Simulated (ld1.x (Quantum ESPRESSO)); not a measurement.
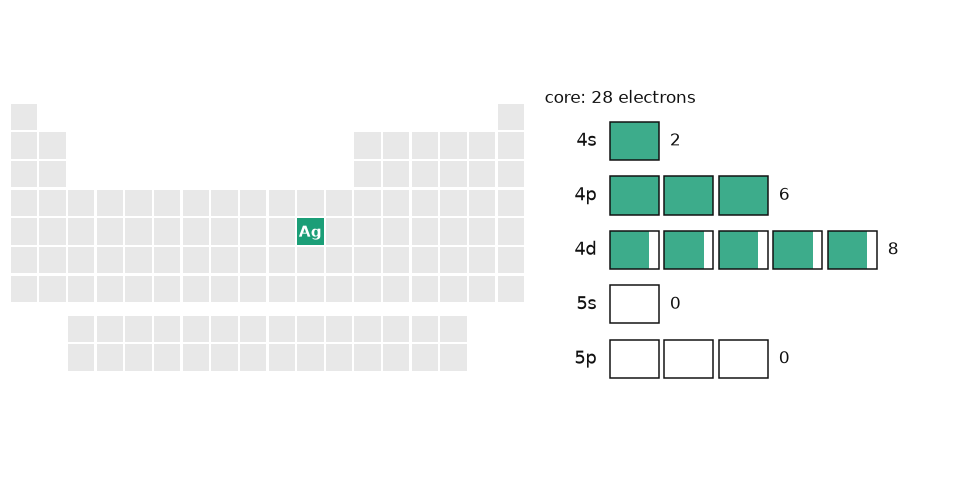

Left, the place of silver in the periodic table; right, the valence shells of the reference configuration: a box for each of the 2l + 1 orbitals, shaded by the share of the shell that is filled, with the electron count at the right.

# Pseudopotential generation: Ag (part 1 of 2)

System: silver (Ag, Z = 47), core [Ar] 3d10, reference valence 4s2 4p6 4d8 5s0 5p0 (an ion of charge +3), valence charge 19.
Method: PAW potential, BP86, scalar-relativistic, made with ld1.x (Quantum ESPRESSO) 7.5.

### The input
```
 &input
   title='Ag', zed=47., rel=1, dft='BP', iswitch=3,
   config='[Kr] 4d8 5s0 5p0',
   nld=3, rlderiv=2.05, eminld=-12.0, emaxld=5.0, deld=0.04
 /
 &inputp
   pseudotype=3, lpaw=.true., tm=.true., lloc=-1, rcloc=0.72,
   nlcc=.true., new_core_ps=.true., rcore=1.10,
   which_augfun='BESSEL', rmatch_augfun=1.25,
   file_pseudopw='Ag.UPF', file_wfcaegen='ae.wfc', file_wfcncgen='nc.wfc', file_beta='beta', file_chi='chi', file_wfcusgen='us.wfc'
 /
6
4S  1  0   2.00   0.00  1.30  1.80  0.0
5S  2  0   0.00   0.00  1.30  1.80  0.0
4P  2  1   6.00   0.00  1.30  1.55  0.0
5P  3  1   0.00   0.00  1.30  1.55  0.0
4D  3  2   8.00   0.00  1.55  1.90  0.0
4D  3  2   0.00  -2.50  1.55  1.90  0.0
 &test
   configts(1)='4s2 4p6 4d8 5s0 5p0'
 /
```

### Input of the test run
```
 &input
   title='Ag', zed=47., rel=1, dft='BP', iswitch=2,
   config='[Kr] 4d8 5s0 5p0'
 /
 &test
   file_pseudo='Ag.UPF', nconf=8,
   configts(1)='4s2 4p6 4d8 5s0 5p0',
   configts(2)='4s2 4p6 4d10 5s1 5p0',
   configts(3)='4s2 4p6 4d10 5s0 5p0',
   configts(4)='4s2 4p6 4d9 5s0 5p0',
   configts(5)='4s2 4p6 4d10 5s0 5p1',
   configts(6)='4s2 4p6 4d10 5s0.5 5p0',
   configts(7)='4s2 4p6 4d9 5s1 5p1',
   configts(8)='4s2 4p6 4d9 5s1 5p0'
 /
```

Hardware: 1 CPU thread, shared host.

Command:
```bash
ld1.x < Ag.in > Ag.out
```

### The program's output
```
     Program LD1 v.7.5
     --------------------------- All-electron run ----------------------------

     Ag
     scalar relativistic calculation

     atomic number is 47.00
     dft =BP   lsd =0 sic =0 latt =0  beta=0.20 tr2=1.0E-14
     Exchange-correlation= BP
                           (   1   1   1   1   0   0   0)
     mesh =1237 r(mesh) =  99.46963 a.u. xmin = -7.00 dx = 0.01250
     1 Ry =  13.60569312 eV, c = 137.03599908

     n l     nl                  e(Ry)          e(Ha)          e(eV)
     1 0     1S 1( 2.00)     -1865.0345      -932.5172    -25375.0869
     2 0     2S 1( 2.00)      -277.0904      -138.5452     -3770.0076
     2 1     2P 1( 6.00)      -248.8441      -124.4221     -3385.6966
     3 0     3S 1( 2.00)       -53.1719       -26.5860      -723.4411
     3 1     3P 1( 6.00)       -43.8954       -21.9477      -597.2280
     4 0     4S 1( 2.00)        -9.8336        -4.9168      -133.7926
     4 1     4P 1( 6.00)        -7.1227        -3.5614       -96.9097
     3 2     3D 1(10.00)       -29.2681       -14.6340      -398.2127
     4 2     4D 1( 8.00)        -3.2206        -1.6103       -43.8183
     5 0     5S 1( 0.00)        -2.3011        -1.1506       -31.3085
     5 1     5P 1( 0.00)        -1.7209        -0.8605       -23.4141

     final scf error:  9.7E-15 reached in  22 iterations

     Etot =  -10629.248391 Ry,   -5314.624195 Ha, -144618.291732 eV

     Ekin =   11043.089856 Ry,    5521.544928 Ha,  150248.891714 eV
     Encl =  -25565.989572 Ry,  -12782.994786 Ha, -347843.008497 eV
     Eh   =    4191.396457 Ry,    2095.698228 Ha,   57026.853945 eV
     Exc  =    -297.745132 Ry,    -148.872566 Ha,   -4051.028894 eV

     normalization and overlap integrals

     s(1S/1S) =  1.000000  <r> =   0.0311  <r2> =    0.0013  r(max) =   0.0202
     s(2S/2S) =  1.000000  <r> =   0.1349  <r2> =    0.0215  r(max) =   0.1136
     s(2P/2P) =  1.000000  <r> =   0.1177  <r2> =    0.0169  r(max) =   0.0907
     s(3S/3S) =  1.000000  <r> =   0.3685  <r2> =    0.1553  r(max) =   0.3328
     s(3P/3P) =  1.000000  <r> =   0.3676  <r2> =    0.1569  r(max) =   0.3246
     s(4S/4S) =  1.000000  <r> =   0.9054  <r2> =    0.9279  r(max) =   0.8186
     s(4P/4P) =  1.000000  <r> =   0.9865  <r2> =    1.1120  r(max) =   0.8714
     s(3D/3D) =  1.000000  <r> =   0.3457  <r2> =    0.1424  r(max) =   0.2725
     s(4D/4D) =  1.000000  <r> =   1.2477  <r2> =    1.8379  r(max) =   1.0124
     s(5S/5S) =  1.000000  <r> =   2.3093  <r2> =    5.9771  r(max) =   2.0904
     s(5P/5P) =  1.000000  <r> =   2.7081  <r2> =    8.2527  r(max) =   2.3985

     ------------------------ End of All-electron run ------------------------

     --------------------- Generating PAW atomic setup --------------------

      Generating local potential from pseudized AE potential:
      Matching radius rcloc =   0.7200

      Local pseudo, rcloc= 0.722 Estimated cut-off energy=    45.91 Ry

      Computing core charge for nlcc:

       r > 1.11 : true rho core
      Core charge pseudized with two Bessel functions
      Integrated core pseudo-charge :   0.85
      Wfc-us  4S rcutus= 1.822  Estimated cut-off energy=    17.58 Ry
      Wfc-us  5S rcutus= 1.822  Estimated cut-off energy=    36.17 Ry
      Wfc-us  4P rcutus= 1.568  Estimated cut-off energy=    34.81 Ry
      Wfc-us  5P rcutus= 1.568  Estimated cut-off energy=    64.98 Ry
      Wfc-us  4D rcutus= 1.915  Estimated cut-off energy=    32.60 Ry
      Wfc-us  4D rcutus= 1.915  Estimated cut-off energy=    43.07 Ry

     Required augmentation: BESSEL   radius:    1.250000
     Suggested rho cutoff for augmentation:  63.33 Ry

     Estimated PAW energy = -554.383567 Ryd

     The PAW screened D coefficients
    11.81339    22.18504     0.00000     0.00000     0.00000     0.00000
    22.18504    27.92879     0.00000     0.00000     0.00000     0.00000
     0.00000     0.00000     4.20771     6.34155     0.00000     0.00000
     0.00000     0.00000     6.34155     5.38306     0.00000     0.00000
     0.00000     0.00000     0.00000     0.00000    -1.16784    -0.51928
     0.00000     0.00000     0.00000     0.00000    -0.51928    -0.21892

     The PAW descreened D coefficients (US)
    16.92738     4.71962     0.00000     0.00000     0.00000     0.00000
     4.71962     4.13003     0.00000     0.00000     0.00000     0.00000
     0.00000     0.00000     8.09682    -0.85947     0.00000     0.00000
     0.00000     0.00000    -0.85947    -2.89529     0.00000     0.00000
     0.00000     0.00000     0.00000     0.00000    13.23710     7.48684
     0.00000     0.00000     0.00000     0.00000     7.48684     4.22517

     ------------------- End of pseudopotential generation -------------------

     --------------------------- All-electron run ----------------------------

     Ag
     scalar relativistic calculation

     atomic number is 47.00
     dft = SLA  PZ   B88  P86   lsd =0 sic =0 latt =0  beta=0.20 tr2=1.0E-14
     Exchange-correlation=  SLA  PZ   B88  P86
                           (   1   1   1   1   0   0   0)
     mesh =1237 r(mesh) =  99.46963 a.u. xmin = -7.00 dx = 0.01250
     1 Ry =  13.60569312 eV, c = 137.03599908

     n l     nl                  e(Ry)          e(Ha)          e(eV)
     1 0     1S 1( 2.00)     -1865.0345      -932.5172    -25375.0869
     2 0     2S 1( 2.00)      -277.0904      -138.5452     -3770.0076
     2 1     2P 1( 6.00)      -248.8441      -124.4221     -3385.6966
     3 0     3S 1( 2.00)       -53.1719       -26.5860      -723.4411
     3 1     3P 1( 6.00)       -43.8954       -21.9477      -597.2280
     4 0     4S 1( 2.00)        -9.8336        -4.9168      -133.7926
     4 1     4P 1( 6.00)        -7.1227        -3.5614       -96.9097
     3 2     3D 1(10.00)       -29.2681       -14.6340      -398.2127
     4 2     4D 1( 8.00)        -3.2206        -1.6103       -43.8183
     5 0     5S 1( 0.00)        -2.3011        -1.1506       -31.3085
     5 1     5P 1( 0.00)        -1.7209        -0.8605       -23.4141

     final scf error:  9.7E-15 reached in  22 iterations

     Etot =  -10629.248391 Ry,   -5314.624195 Ha, -144618.291732 eV

     Ekin =   11043.089856 Ry,    5521.544928 Ha,  150248.891714 eV
     Encl =  -25565.989572 Ry,  -12782.994786 Ha, -347843.008497 eV
     Eh   =    4191.396457 Ry,    2095.698228 Ha,   57026.853945 eV
     Exc  =    -297.745132 Ry,    -148.872566 Ha,   -4051.028894 eV

     normalization and overlap integrals

     s(1S/1S) =  1.000000  <r> =   0.0311  <r2> =    0.0013  r(max) =   0.0202
     s(2S/2S) =  1.000000  <r> =   0.1349  <r2> =    0.0215  r(max) =   0.1136
     s(2P/2P) =  1.000000  <r> =   0.1177  <r2> =    0.0169  r(max) =   0.0907
     s(3S/3S) =  1.000000  <r> =   0.3685  <r2> =    0.1553  r(max) =   0.3328
     s(3P/3P) =  1.000000  <r> =   0.3676  <r2> =    0.1569  r(max) =   0.3246
     s(4S/4S) =  1.000000  <r> =   0.9054  <r2> =    0.9279  r(max) =   0.8186
     s(4P/4P) =  1.000000  <r> =   0.9865  <r2> =    1.1120  r(max) =   0.8714
     s(3D/3D) =  1.000000  <r> =   0.3457  <r2> =    0.1424  r(max) =   0.2725
     s(4D/4D) =  1.000000  <r> =   1.2477  <r2> =    1.8379  r(max) =   1.0124
     s(5S/5S) =  1.000000  <r> =   2.3093  <r2> =    5.9771  r(max) =   2.0904
     s(5P/5P) =  1.000000  <r> =   2.7081  <r2> =    8.2527  r(max) =   2.3985

     ------------------------ End of All-electron run ------------------------

     Computing logarithmic derivative in   2.05160
     Computing logarithmic derivative in   2.05160
     Computing the partial wave expansion
     R is outside the sphere for l=    0 j= 0.00
     R is outside the sphere for l=    0 j= 0.00
     R is outside the sphere for l=    1 j= 0.00
     R is outside the sphere for l=    1 j= 0.00
     R is outside the sphere for l=    2 j= 0.00
     R is outside the sphere for l=    2 j= 0.00

     ---------------------- Testing the pseudopotential ----------------------

     Ag
     scalar relativistic calculation

     atomic number is 47.00   valence charge is 19.00
     dft = SLA  PZ   B88  P86   lsd =0 sic =0 latt =0  beta=0.20 tr2=1.0E-14
     mesh =1237 r(mesh) =  99.46963 xmin = -7.00 dx = 0.01250

     n l     nl             e AE (Ry)        e PS (Ry)    De AE-PS (Ry)
     1 0     4S   1( 2.00)       -9.83358       -9.83358       -0.00000
     2 1     4P   1( 6.00)       -7.12273       -7.12273       -0.00000
     3 2     4D   1( 8.00)       -3.22058       -3.22059        0.00000
     2 0     5S   1( 0.00)       -2.30113       -2.30114        0.00001
     3 1     5P   1( 0.00)       -1.72091       -1.72090       -0.00001

     eps = 8.2E-15  iter =  7

     Etot =  -10629.248391 Ry,   -5314.624195 Ha, -144618.291732 eV
     Etotps =  -554.383560 Ry,    -277.191780 Ha,   -7542.772584 eV

     Ekin =     387.875843 Ry,     193.937922 Ha,    5277.319696 eV
     Encl =    -854.154701 Ry,    -427.077351 Ha,  -11621.366744 eV
     Ehrt =     209.640440 Ry,     104.820220 Ha,    2852.303499 eV
     Ecxc =    -297.745142 Ry,    -148.872571 Ha,   -4051.029036 eV
     (Ecc =      -1.106954 Ry,      -0.553477 Ha,     -15.060873 eV)

     ---------------------- End of pseudopotential test ----------------------
```

### Output of the test run (extracts)
```
     ---------------------- Testing the pseudopotential ----------------------

     Ag
     scalar relativistic calculation

     atomic number is 47.00   valence charge is 19.00
     dft =SLA  PZ   B88  P86   lsd =0 sic =0 latt =0  beta=0.20 tr2=1.0E-14
     mesh =1237 r(mesh) =  99.46963 xmin = -7.00 dx = 0.01250

     n l     nl             e AE (Ry)        e PS (Ry)    De AE-PS (Ry)
     1 0     4S   1( 2.00)       -9.83358       -9.83358       -0.00000
     2 1     4P   1( 6.00)       -7.12273       -7.12273       -0.00000
     3 2     4D   1( 8.00)       -3.22058       -3.22059        0.00000
     2 0     5S   1( 0.00)       -2.30113       -2.30114        0.00001
     3 1     5P   1( 0.00)       -1.72091       -1.72090       -0.00001

     eps = 7.6E-15  iter = 10

     Etot =  -10629.248391 Ry,   -5314.624195 Ha, -144618.291733 eV
     Etotps =  -554.383558 Ry,    -277.191779 Ha,   -7542.772560 eV

     Ekin =     387.875853 Ry,     193.937927 Ha,    5277.319831 eV
     Encl =    -854.154709 Ry,    -427.077354 Ha,  -11621.366849 eV
     Ehrt =     209.640440 Ry,     104.820220 Ha,    2852.303498 eV
     Ecxc =    -297.745143 Ry,    -148.872571 Ha,   -4051.029039 eV
     (Ecc =      -1.106954 Ry,      -0.553477 Ha,     -15.060873 eV)

     ---------------------- End of pseudopotential test ----------------------

     ---------------------- Testing the pseudopotential ----------------------

     Ag
     scalar relativistic calculation

     atomic number is 47.00   valence charge is 19.00
     dft =SLA  PZ   B88  P86   lsd =0 sic =0 latt =0  beta=0.20 tr2=1.0E-14
     mesh =1237 r(mesh) =  99.46963 xmin = -7.00 dx = 0.01250

     n l     nl             e AE (Ry)        e PS (Ry)    De AE-PS (Ry)
     1 0     4S   1( 2.00)       -6.99836       -6.99603       -0.00234
     2 1     4P   1( 6.00)       -4.31492       -4.31416       -0.00076
     3 2     4D   1(10.00)       -0.55703       -0.55607       -0.00096
     2 0     5S   1( 1.00)       -0.33742       -0.33474       -0.00267
     3 1     5P   1( 0.00)       -0.05781       -0.05950        0.00169

     eps = 7.3E-15  iter = 22

     Etot =  -10634.128460 Ry,   -5317.064230 Ha, -144684.688460 eV
     Etotps =  -559.259549 Ry,    -279.629775 Ha,   -7609.113800 eV
     dEtot_ae =      -4.880069 Ry
     dEtot_ps =      -4.875991 Ry,   Delta E=      -0.004078 Ry

     Ekin =     393.374050 Ry,     196.687025 Ha,    5352.126610 eV
     Encl =    -910.065162 Ry,    -455.032581 Ha,  -12382.067315 eV
     Ehrt =     257.677107 Ry,     128.838554 Ha,    3505.875646 eV
     Ecxc =    -300.245545 Ry,    -150.122772 Ha,   -4085.048741 eV
     (Ecc =      -1.106954 Ry,      -0.553477 Ha,     -15.060873 eV)

     ---------------------- End of pseudopotential test ----------------------

     ---------------------- Testing the pseudopotential ----------------------

     Ag
     scalar relativistic calculation

     atomic number is 47.00   valence charge is 19.00
     dft =SLA  PZ   B88  P86   lsd =0 sic =0 latt =0  beta=0.20 tr2=1.0E-14
     mesh =1237 r(mesh) =  99.46963 xmin = -7.00 dx = 0.01250

     n l     nl             e AE (Ry)        e PS (Ry)    De AE-PS (Ry)
     1 0     4S   1( 2.00)       -7.60045       -7.59992       -0.00052
     2 1     4P   1( 6.00)       -4.91959       -4.92054        0.00095
     3 2     4D   1(10.00)       -1.15782       -1.15713       -0.00069
     2 0     5S   1( 0.00)       -0.83316       -0.82933       -0.00383
     3 1     5P   1( 0.00)       -0.45484       -0.45694        0.00210

     eps = 8.1E-15  iter = 61

     Etot =  -10633.547755 Ry,   -5316.773877 Ha, -144676.787557 eV
     Etotps =  -558.682061 Ry,    -279.341030 Ha,   -7601.256674 eV
     dEtot_ae =      -4.299364 Ry
     dEtot_ps =      -4.298503 Ry,   Delta E=      -0.000861 Ry

     Ekin =     392.466972 Ry,     196.233486 Ha,    5339.785184 eV
     Encl =    -897.730047 Ry,    -448.865024 Ha,  -12214.239532 eV
     Ehrt =     246.474478 Ry,     123.237239 Ha,    3353.456105 eV
     Ecxc =    -299.893463 Ry,    -149.946732 Ha,   -4080.258430 eV
     (Ecc =      -1.106954 Ry,      -0.553477 Ha,     -15.060873 eV)

     ---------------------- End of pseudopotential test ----------------------
```

(Continued in part 2.) Outcome of the run: generated, but the overlap operator is not positive, so unusable.

Timing: the calculation behind this needed 2.1 s of wall time on one thread (processor not recorded).
